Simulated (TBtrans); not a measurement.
# Conductance against thickness: layers of ZrN(001) between Ta(100) leads

Runs of layers of ZrN(001) between Ta(100) leads, by PBE in SIESTA and TBtrans, DZP basis; each point is a run of its own. Spin–orbit coupling is left out. Both spins are treated alike.

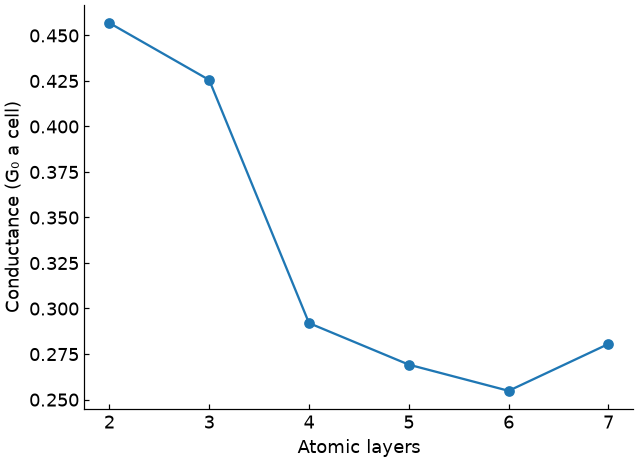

With two layers the conductance is 0.457 G₀ a cell, with seven it is 0.281.

| Atomic layers | Conductance (G₀ a cell) |
| --- | --- |
| 2 | 0.457 |
| 3 | 0.425 |
| 4 | 0.292 |
| 5 | 0.269 |
| 6 | 0.255 |
| 7 | 0.281 |

Unless a measurement is named, the values are calculated.

Measured cost of this study's runs, whether or not they are used above (TBtrans, transmission, PBE, k-mesh 8×8×2, basis DZP, transverse mesh 16×16), all on 8 MPI ranks of Arm Neoverse N1, shared host:

| formula | atoms | wall time |
| --- | --- | --- |
| ZrTa6N | 16 | 81 s |
| Zr3Ta13N3 | 19 | 84 s |
| ZrTa3N | 20 | 86 s |
| Zr5Ta13N5 | 23 | 91 s |
| ZrTa2N | 24 | 94 s |
| Zr7Ta13N7 | 27 | 1.7 min |

Each time is that of one step. Some steps read the files of earlier runs, which need not all be listed here.
